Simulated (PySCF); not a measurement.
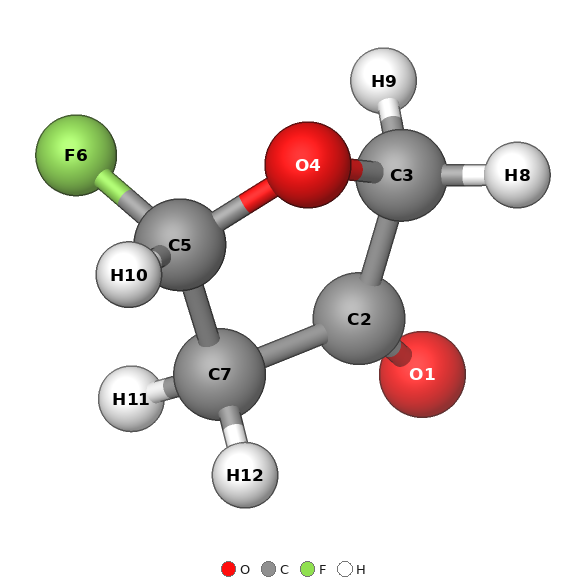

Computed geometry: GFN2-xTB optimisation. No frequency run is at hand to confirm it as a minimum. Method: B3LYP/pcJ-1 indirect spin-spin coupling, non-relativistic, gas phase (PySCF 2.14.0). Isotopes: 13C, 19F, 1H, 17O.

Give the spin–spin coupling constants of these pairs, with the number of bonds between them: C5/F6, O4/F6, F6/C7, F6/H10, C3/F6, F6/H12, F6/H11.

```csv
pair,bonds apart,J (Hz)
"C5, F6",1,−273.3
"O4, F6",2,−36.4
"F6, C7",2,28.2
"F6, H10",2,66.3
"C3, F6",3,−1.1
"F6, H12",3,29.4
"F6, H11",3,14.0
```

Density functionals are unreliable for couplings to fluorine, so those rows may be far off.

The B3LYP/pcJ-1 indirect spin-spin coupling run behind this (12 atoms in its input) took 30 s of wall time on one thread of Arm Neoverse V2, with a peak memory of 0.96 GiB. The host was shared, so the time is rough.
